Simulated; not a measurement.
## Run report: Ga₂AsN, single-point calculation

System: Ga₂AsN (R3m, 8 atoms in the cell).
Method: DFT, r2SCAN, plane waves, PAW, no spin polarisation.

The structure was built on a prototype by a generator; it need not be a known phase. The geometry comes from this level: r2SCAN. It belongs to a series of runs on one base structure; here: volume +6%.

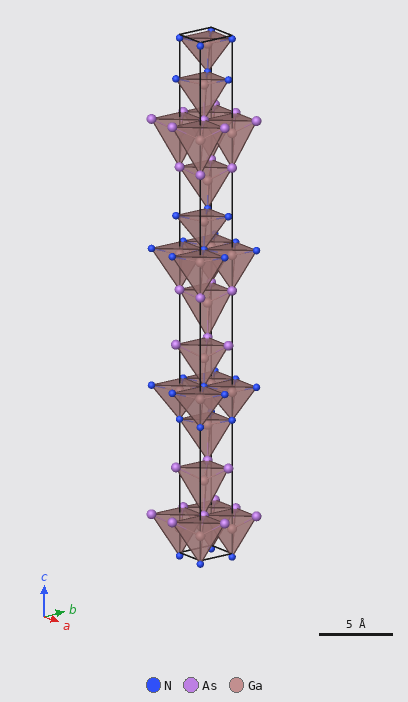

Fig. 1: The structure (polyhedral view of the cell 3 times as large as that of the calculation, set on its symmetry axes, seen slightly off an axis; polyhedra are completed across the faces of the cell). An atom can appear more than once, as a periodic image.

## Results in brief

- outcome: converged
- space group (tolerance 0.01 Å): R3m (160)
- electrons treated: 92
- free energy: −25661.0939 eV
- Fermi energy: 8.909 eV
- band gap: none (metallic)
- pressure: −5.62 GPa
- largest force (length of the vector): 0.305 eV/Å
- hardware: 2 threads of Arm Neoverse V2, 24 GiB of memory available, shared host
- wall time: 27 s (CPU time 53 s)
- peak memory: 0.71 GiB

The cell is under a tension of 5.6 GPa at this level, so it is not at its equilibrium volume.

## The input
```yaml
crystal:
  lattice:
    - [1.8337169486, 1.0586969739, 12.1509352141]
    - [-1.8337169486, 1.0586969739, 12.1509352141]
    - [0.0, -2.1173939478, 12.1509352141]
  atoms:
    - { symbol: "N", position: [0.0064801539, 0.0064801539, 0.0064801539] }
    - { symbol: "N", position: [0.7425120492, 0.7425120492, 0.7425120492] }
    - { symbol: As, position: [0.4925063216, 0.4925063216, 0.4925063216] }
    - { symbol: As, position: [0.2555468617, 0.2555468617, 0.2555468617] }
    - { symbol: Ga, position: [0.6882837343, 0.6882837343, 0.6882837343] }
    - { symbol: Ga, position: [0.4239852526, 0.4239852526, 0.4239852526] }
    - { symbol: Ga, position: [0.1883868859, 0.1883868859, 0.1883868859] }
    - { symbol: Ga, position: [0.9522987407, 0.9522987407, 0.9522987407] }
kpoints:
  mp_grid: { grid: [6, 6, 6] }
hamiltonian:
  xc: r2scan
scf:
  occupations: { method: fermi_dirac, width: 0.02 }
  n_extra_bands: 6
output:
  forces: true
  stress: true
  eigenvalues: true
```

Command:
```bash
dft run input.yaml --threads 2 --pin off --max-ram 3686MiB --backend cpu --events-out ev --progress --plain --runs-dir out
```

## What the program printed
```
basis.fft_grid_basis auto: the FFT boxes are laid along the combinations [[1, 0, -1], [0, 1, -1], [0, 0, 1]] of the cell's own vectors, 3.667, 3.667 and 12.334 Å long. The dense box has 27×27×90 points. Along the cell's own vectors, as sized, it would have 90×90×90, 11.11 times as many. Of the 6 symmetry operations that the crystal satisfies within crystal.symmetry.tolerance (time reversal apart; of a slab, those that keep its plane) the dense box along the cell's own vectors carries 6, and the one as laid loses 4 of those. basis.fft_grid_basis: typed keeps the cell's own vectors: state it where this run's energies or levels are differenced outside the engine with another run's, or held beside a run that keeps those vectors.
scf.n_extra_bands = 6 over 46 filled bands (N_el = 92.0): the run solves 52 bands
Engine: dft, aarch64-unknown-linux-gnu
Pseudopotentials: kind: paw
Pseudopotential: N, paw, valence charge 5, recommended cutoff 500 eV (meta_gga), N.paw
Pseudopotential: As, paw, valence charge 15, recommended cutoff 500 eV (meta_gga), As.paw
Pseudopotential: Ga, paw, valence charge 13, recommended cutoff 500 eV (meta_gga), Ga.paw
Functional definition: r2SCAN
  parameter k0 = 0.174
  parameter k1 = 0.065
  parameter a1 = 4.9479
  exchange = r2scan_x(k0 = k0, k1 = k1, a1 = a1)
  correlation = r2scan_c
Crystal: 8 atoms, lattice volume = 141.535 Å³
Basis set: ecut = 500 eV, 3621 PW (Γ), FFT grids on a1−a3, a2−a3, a3, exchange–correlation on 108×108×360 points (64 copies of the dense FFT grid, shifted against one another)
Bands: 52, of which v1, the nominal top of the filled ones, is band 46 counted from 1 (45 counted from 0)
Symmetry: 6 space group operations
Space group: R3m (ITA 160), of the structure as read, at distance tolerance 5.2e-5 Å
k-points: 32 of 216 (time reversal used)
Non-local potential: N, projectors of the file, l = 0: 2, l = 1: 2, l = 2: 1
Non-local potential: As, projectors of the file, l = 0: 2, l = 1: 2, l = 2: 3, l = 3: 1
Non-local potential: Ga, projectors of the file, l = 0: 2, l = 1: 2, l = 2: 3, l = 3: 1
PAW form: soft (Blöchl's): semilocal exchange-correlation on the pseudo side does not see the compensation charge
PAW frozen core: N, regenerated for the run's functional (the file was generated under x = pbe(κ = 0.804, μ = 0.2195149727645171), c = pbe(β = 0.06672455060314922))
PAW frozen core: As, regenerated for the run's functional (the file was generated under x = pbe(κ = 0.804, μ = 0.2195149727645171), c = pbe(β = 0.06672455060314922))
PAW frozen core: Ga, regenerated for the run's functional (the file was generated under x = pbe(κ = 0.804, μ = 0.2195149727645171), c = pbe(β = 0.06672455060314922))
PAW one-centre angular grid: N, 302 points (default); XC on 160 Gauss nodes
PAW one-centre angular grid: As, 590 points (default); XC on 160 Gauss nodes
PAW one-centre angular grid: Ga, 590 points (default); XC on 160 Gauss nodes
Initial density: superposition of atomic densities (neutral atoms: chi_scale 0, normalization atom), corrected by the library's trained network
Initial wavefunctions: pseudopotential atomic-orbital guess
Functional: x = r2scan, c = r2scan; τ floored in thin density (d = 2e-4 eV/Å³)
SCF iter   1: F=—  HF=-25661.062599 eV  |F-HF|=—  |Δ(HF+E_count)|=         —  Δρ=1.02e-2  dr2=1.63e-1  dr2_τ=7.56e-2  ethr=1.77e-3  ⟨swp⟩=6.7  Hψ=6951  notcnv=0
preconditioner: auto → LDOS  [metal: Δε(μ)=0.042 eV  Ē_g=14.648 eV  σ=0.020 eV  W_gap=0.47  n_scr=44 (ndim 8)  ℏωp=26.5 eV  f_vac=0.034  D(μ)=1.24/eV (n_scr^D=4)  β→1.0]
SCF iter   2: F=—  HF=-25661.158595 eV  |F-HF|=—  |Δ(HF+E_count)|=   9.60e-2  Δρ=7.49e-3  dr2=8.27e-2  dr2_τ=3.04e-3  ethr=1.77e-4  ⟨swp⟩=3.1  Hψ=3750  notcnv=0  defer=40
SCF iter   3: F=—  HF=-25661.094279 eV  |F-HF|=—  |Δ(HF+E_count)|=   6.43e-2  Δρ=1.94e-3  dr2=3.93e-3  dr2_τ=5.91e-5  ethr=8.99e-5  ⟨swp⟩=3.0  Hψ=3354  notcnv=0  defer=40
SCF iter   4: F=—  HF=-25661.094058 eV  |F-HF|=—  |Δ(HF+E_count)|=   2.21e-4  Δρ=4.50e-4  dr2=4.69e-4  dr2_τ=4.12e-5  ethr=4.27e-6  ⟨swp⟩=2.0  Hψ=3248  notcnv=0  defer=40
SCF iter   5: F=—  HF=-25661.093866 eV  |F-HF|=—  |Δ(HF+E_count)|=   1.92e-4  Δρ=1.43e-4  dr2=5.29e-5  dr2_τ=2.11e-6  ethr=5.09e-7  ⟨swp⟩=2.0  Hψ=3193  notcnv=0  defer=40
SCF iter   6: F=—  HF=-25661.093873 eV  |F-HF|=—  |Δ(HF+E_count)|=   6.79e-6  Δρ=6.39e-5  dr2=4.20e-6  dr2_τ=1.04e-7  ethr=5.76e-8  ⟨swp⟩=2.0  Hψ=3060  notcnv=0  defer=40
SCF iter   7: F=—  HF=-25661.093874 eV  |F-HF|=—  |Δ(HF+E_count)|=   1.04e-6  Δρ=2.22e-5  dr2=1.61e-6  dr2_τ=2.01e-8  ethr=4.57e-9  ⟨swp⟩=2.0  Hψ=3096  notcnv=0  defer=40
SCF iter   8: F=—  HF=-25661.093874 eV  |F-HF|=—  |Δ(HF+E_count)|=   1.73e-7  Δρ=6.85e-6  dr2=1.43e-7  dr2_τ=3.58e-9  ethr=1.75e-9  ⟨swp⟩=2.0  Hψ=2772  notcnv=0  defer=40
SCF iter   9: F=-25661.093874 eV  HF=-25661.093874 eV  |F-HF|=8.45e-8  |Δ(HF+E_count)|=  9.35e-10  Δρ=3.27e-6  dr2=8.81e-8  dr2_τ=5.14e-10  ethr=1.09e-10  ⟨swp⟩=9.2  Hψ=6218  notcnv=0
SCF 1 converged in 9 iterations: F = -25661.093874 eV  dr2 = 8.81e-8
  greatest PAW one-centre occupation: 0.999 electrons in one spin orbital (limit 2), on the As atom at site 2 (counted from 0), in its partial waves of l = 2
```

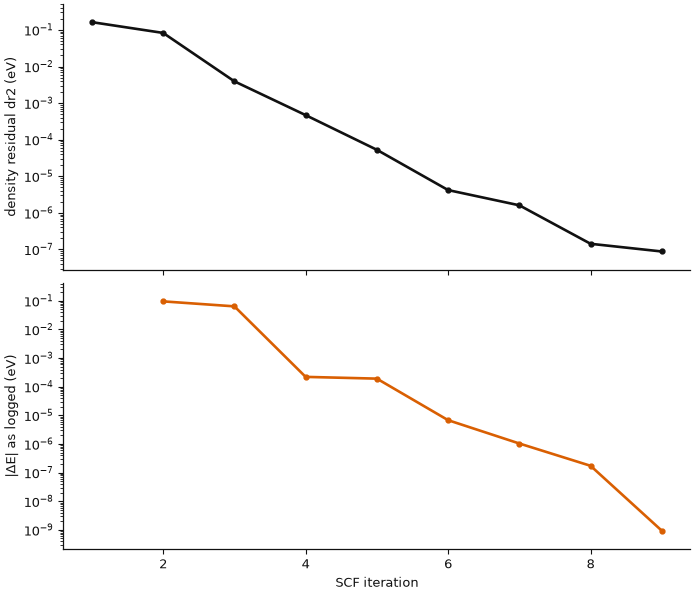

Fig. 2: Convergence of the self-consistent field: density residual dr2 and size of the energy change against the SCF iteration. The residual falls at every step.

```
SCF converged after 9 iterations
Free energy (F): -25661.093874 eV
Harris-Foulkes:  -25661.093874 eV  (|F-HF|=8.45e-8)
Internal energy: -25661.092434 eV  (E = F + TS)
E sigma→0 (E₀):  -25661.093154 eV
Entropy (-TS):   -0.001440 eV (-0.180 meV/atom)
Fermi energy:    8.908627 eV
--- Per-component energies (eV) ---
  E_band       = -745.903323
  E_kinetic    = 917.707267
  E_local      = -12034.350819  (includes V_loc(G=0)·N_el)
  E_nonlocal   = 464.920501
  E_hartree    = 5878.547857
  E_xc         = -512.262729
  E_vxc        = -569.107218  (∫ρ·V_xc dr)
  E_paw        = -11976.157887  (= ΣΔE_a)
  E_vpaw       = -1312.883618  (= ΣTr[D̂ρ^β])
  E_aug_tail   = -0.000160  (compensation charges beyond the density's cutoff)
  E_vtau       = 30.715640  (kinetic-family band-sum trace: ∫τ·v_τ [+ j·A + Jᵃ·Aᵃ] dr)
  E_ewald      = -8393.910241
  E_core_change = -5.586224  (= ΣΔE_core)
  E_smearing   = -0.001440  (= −TS)
  E_closure    = -0.000000  (closes the sum)
  Σ components = -25661.093874   (vs F -25661.093874, Δ=0.00e0)
--- Forces (eV/Å), atoms counted from 1 ---
  atom   1  N      0.00000000     0.00000000    -0.25725517
  atom   2  N      0.00000000     0.00000000    -0.30509269
  atom   3  As     0.00000000    -0.00000000     0.25990360
  atom   4  As     0.00000000     0.00000000     0.29832015
  atom   5  Ga    -0.00000000    -0.00000000     0.27278035
  atom   6  Ga     0.00000000    -0.00000000     0.09880617
  atom   7  Ga     0.00000000    -0.00000000    -0.27402535
  atom   8  Ga     0.00000000    -0.00000000    -0.09320962
  max |Σ_I F_I| component: 2.27e-4 eV/Å
--- Stress (GPa, compression-positive) ---
       -5.159790       0.000000       0.000000
        0.000000      -5.159790      -0.000000
        0.000000      -0.000000      -6.549287
  P = ⅓ Tr σ = -5.6230 GPa (-56.230 kbar)
--- Band table (eV; the first three rows and the last of 32) ---
  k-point 0: bands = ["-27.1509", "-27.1427", "-27.1415", "-27.1415", "-27.1285", "-27.1285", "-27.1111", "-27.1111", "-27.0905", "-27.0905", "-8.1292", "-7.9484", "-7.2924", "-7.2924", "-7.2916", "-7.2288", "-7.2288", "-7.1112", "-7.1112", "-7.0144", "-7.0144", "-6.7605", "-6.7105", "-6.7105", "-6.6231", "-6.6231", "-6.6101", "-6.6101", "-6.5541", "-6.4839", "-6.4839", "-5.9359", "-4.7962", "-3.9097", "1.1205", "3.4234", "3.5488", "5.7455", "5.7455", "6.2930", "6.2930", "7.0572", "7.4022", "8.7461", "8.7461", "9.0725", "9.2881", "9.2881", "11.8212", "12.5960", "13.1362", "13.9647"]
  k-point 1: bands = ["-27.1502", "-27.1423", "-27.1417", "-27.1415", "-27.1289", "-27.1285", "-27.1111", "-27.1100", "-27.0905", "-27.0894", "-8.1080", "-7.9239", "-7.3363", "-7.2838", "-7.2352", "-7.2217", "-7.2087", "-7.0962", "-7.0369", "-7.0145", "-7.0144", "-6.7813", "-6.7272", "-6.7001", "-6.6452", "-6.6222", "-6.6158", "-6.6004", "-6.4984", "-6.4853", "-6.4500", "-5.7904", "-4.4187", "-3.5907", "1.3646", "3.0570", "3.4297", "4.8537", "5.2125", "5.4067", "6.1049", "6.5629", "6.8620", "7.2654", "8.1178", "8.7292", "8.8983", "10.0472", "11.9006", "12.4922", "13.1728", "13.8199"]
  k-point 2: bands = ["-27.1491", "-27.1427", "-27.1414", "-27.1408", "-27.1297", "-27.1286", "-27.1111", "-27.1077", "-27.0905", "-27.0870", "-8.0870", "-7.8985", "-7.3411", "-7.2749", "-7.2472", "-7.1992", "-7.1674", "-7.0683", "-7.0436", "-7.0119", "-6.8370", "-6.8274", "-6.7592", "-6.6851", "-6.6596", "-6.6333", "-6.6024", "-6.5753", "-6.5183", "-6.4862", "-6.1018", "-5.5093", "-3.4299", "-2.7669", "1.5961", "1.9501", "2.5981", "3.3381", "4.1703", "4.8552", "5.0553", "5.6088", "5.7094", "6.5433", "7.2500", "7.8919", "9.9714", "10.4633", "11.0663", "11.6227", "12.1626", "13.1619"]
  k-point 31: bands = ["-27.1509", "-27.1427", "-27.1415", "-27.1415", "-27.1285", "-27.1285", "-27.1111", "-27.1111", "-27.0905", "-27.0905", "-8.1291", "-7.9482", "-7.2924", "-7.2924", "-7.2908", "-7.2288", "-7.2288", "-7.1112", "-7.1112", "-7.0144", "-7.0144", "-6.7606", "-6.7105", "-6.7105", "-6.6230", "-6.6230", "-6.6101", "-6.6101", "-6.5490", "-6.4840", "-6.4840", "-5.9670", "-4.6929", "-4.0092", "1.6305", "2.0642", "5.2279", "5.5430", "5.7459", "5.7459", "6.2918", "6.2918", "8.4847", "8.7593", "8.7593", "8.8344", "9.2717", "9.2717", "11.5094", "12.5701", "13.1700", "14.0357"]
```

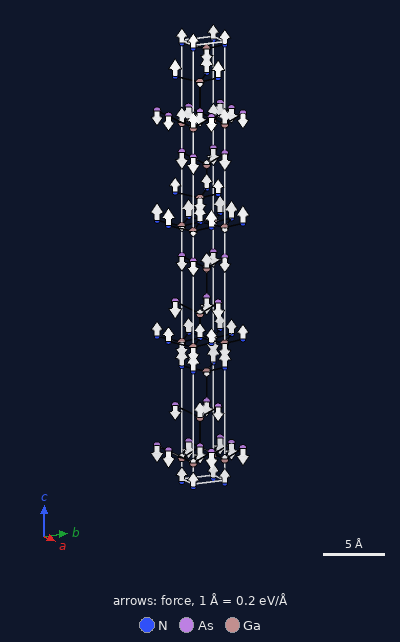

Fig. 3: Forces on the atoms as white arrows (ball-and-stick view of the cell 3 times as large as that of the calculation, set on its symmetry axes, seen slightly off an axis; bonded neighbours outside the cell are drawn too). The largest act on N2 (0.31 eV/Å); As4 (0.30 eV/Å); Ga5, Ga7 (0.27 eV/Å); As3 (0.26 eV/Å), among others. Atoms are counted from 1 in the order of the input and aren't labelled in the picture. The geometry is not a stationary point of this energy.
